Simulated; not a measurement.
# Relaxation around an N interstitial in SiC

An N interstitial in SiC, a crystal with space group F4̄3m: charge state −1, in a supercell of 55 atoms whose total spin moment was set to 2 μB. The atoms were relaxed with r²SCAN.

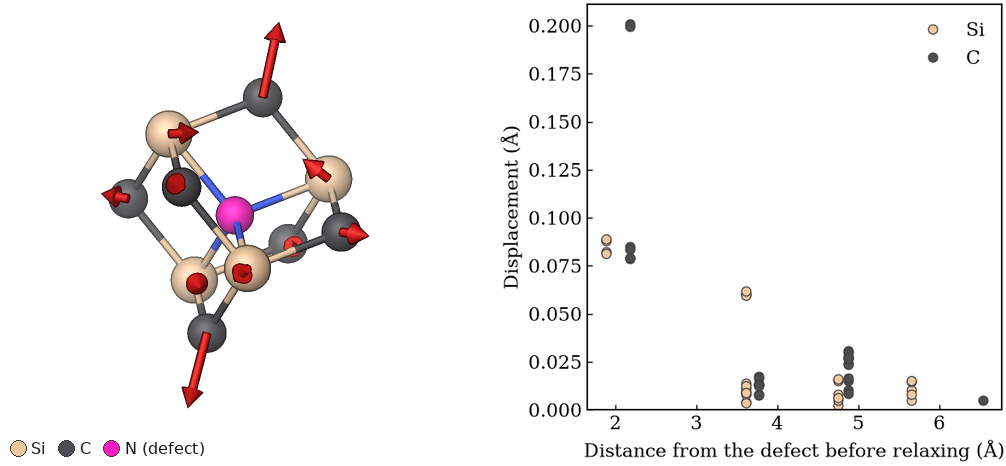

Left: the surroundings of the defect before relaxing, with arrows 7 times as long as the displacements. Right: how far each other atom moves.

The nearest neighbours of the N atom are four Si. Their distance from it shrinks from 1.89 to 1.84 Å on average. Most of their motion is sideways: the closest two of them approach each other from 3.08 to 2.92 Å. The largest displacement of another atom is 0.20 Å; beyond 4.6 Å, half the shortest distance between a defect and its periodic image, no atom moves by more than 0.04 Å.

Cost of the run (relaxation of atoms, r2SCAN, spin-polarised, Si27C27N, 55 atoms, charge -1, k-mesh 2×2×2, cutoff 500 eV): 13 min of wall time on 4 threads of Arm Neoverse V1, shared host.
